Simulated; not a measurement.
# Run report: CrWN2, single-point calculation (part 1 of 2)

CrWN2 (P4/mmm, 4 atoms in the cell), computed with DFT PBE, scalar-relativistic, plane waves, PAW, spin-polarised.

The structure was made by a generator, so it may or may not be a known phase. Figures and captions count atoms from 1; the log counts them from 0 in places.

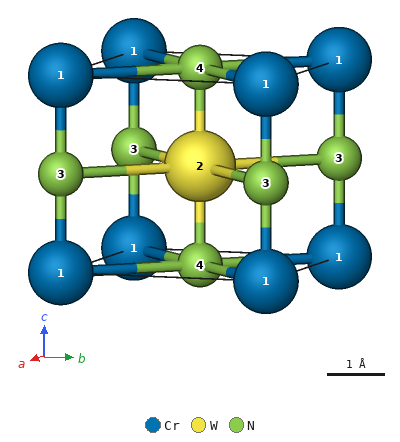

Figure 1. The input geometry (ball-and-stick view of the cell of the calculation, seen slightly off an axis; atoms are numbered from 1 in the order of the input). An atom can appear more than once, as a periodic image. Near neighbours in the periodic cell (some may lie outside the picture): Cr has 6 N at 1.76 to 2.73 Å; W has 6 N at 1.76 to 2.73 Å; N has 2 Cr at 1.76 Å and 4 W at 2.73 Å; N has 4 Cr at 2.73 Å and 2 W at 1.76 Å.

**Summary**

- outcome: converged
- space group (tolerance 0.01 Å): P4/mmm (123)
- electrons treated: 38
- free energy: −14525.6122 eV
- Fermi energy: 13.561 eV
- gap on the k-point mesh: none (metallic)
- net moment of the cell: 1.75 μB
- integrated absolute moment: 4.14 μB
- pressure: 30.34 GPa
- largest force (length of the vector): under 0.001 eV/Å
- hardware: 1 thread of Intel Xeon @ 2.50GHz (Skylake/Cascade Lake), 189 GiB of memory available, shared host
- wall time: 67 s
- peak memory: 0.47 GiB

**Notes**

Spin–orbit coupling is left out, which matters for W.

**The input**
```yaml
crystal:
  lattice:
    - [3.86020933, 0.0, 0.0]
    - [0.0, 3.86020933, 0.0]
    - [0.0, 0.0, 3.51751106]
  atoms:
    - { symbol: Cr, position: [0.0, 0.0, 0.0], spin: 3.0 }
    - { symbol: W, position: [0.5, 0.5, 0.5] }
    - { symbol: "N", position: [0.0, 0.0, 0.5] }
    - { symbol: "N", position: [0.5, 0.5, 0.0] }
basis:
  ecutwfc: 420
kpoints:
  mp_grid: { grid: [4, 4, 6] }
hamiltonian:
  xc: pbe
scf:
  occupations: { method: gaussian, width: 0.1 }
  lower_state_search: "off"
output:
  forces: true
  stress: true
  eigenvalues: true
  populations: true
magnetization:
  spin_polarized: true
```

Run as:
```bash
dft run input.yaml --threads 1 --pin off --max-ram 2560MiB --backend cpu --events-out ev --progress --plain --runs-dir out
```

**The program's output**
```
Engine: dft, x86_64-unknown-linux-gnu
Pseudopotentials: kind: paw
Pseudopotential: Cr, paw, valence charge 14, recommended cutoff 420 eV (normal), Cr.paw
Pseudopotential: W, paw, valence charge 14, recommended cutoff 420 eV (normal), W.paw
Pseudopotential: N, paw, valence charge 5, recommended cutoff 420 eV (normal), N.paw
Functional definition: PBE
  parameter kappa = 0.804
  parameter beta = 0.06672455060314922
  exchange = pbe_x(kappa = kappa, mu = beta*pi^2/3)
  correlation = pbe_c(beta = beta)
Crystal: 4 atoms, lattice volume = 52.415 Å³
Basis set: ecut = 420 eV, 1027 PW (Γ), exchange–correlation on 54×54×48 points (8 copies of the dense FFT grid, shifted against one another)
Bands: 25, of which v1, the nominal top of the filled ones, is band 19 counted from 1 (18 counted from 0)
Symmetry: 16 space group operations
Space group: P4/mmm (ITA 123), of the structure as read, at distance tolerance 3.7e-5 Å
Magnetic group: BNS 123.339 (UNI 999), of the structure as read, at distance tolerance 3.7e-5 Å
k-points: 24 of 96
Non-local potential: Cr, projectors of the file, l = 0: 3, l = 1: 2, l = 2: 3, l = 3: 1
Non-local potential: W, projectors of the file, l = 0: 3, l = 1: 2, l = 2: 2, l = 3: 1
Non-local potential: N, projectors of the file, l = 0: 2, l = 1: 2, l = 2: 1
PAW form: soft (Blöchl's): semilocal exchange-correlation on the pseudo side does not see the compensation charge
PAW one-centre angular grid: Cr, 590 points (default); XC on 64 Gauss nodes
PAW one-centre angular grid: W, 590 points (default); XC on 64 Gauss nodes
PAW one-centre angular grid: N, 110 points (default); XC on 64 Gauss nodes
Initial density: superposition of atomic densities (chi_scale 0.1, normalization cell, long waves kept (reshape's long-wave potential 0.02 eV rms))
Starting moments: Σ|m| = 3 μB on 1 of 4 sites
Initial wavefunctions: pseudopotential atomic-orbital guess
Functional: x = pbe(κ = 0.804, μ = 0.2195149727645171), c = pbe(β = 0.06672455060314922)
```
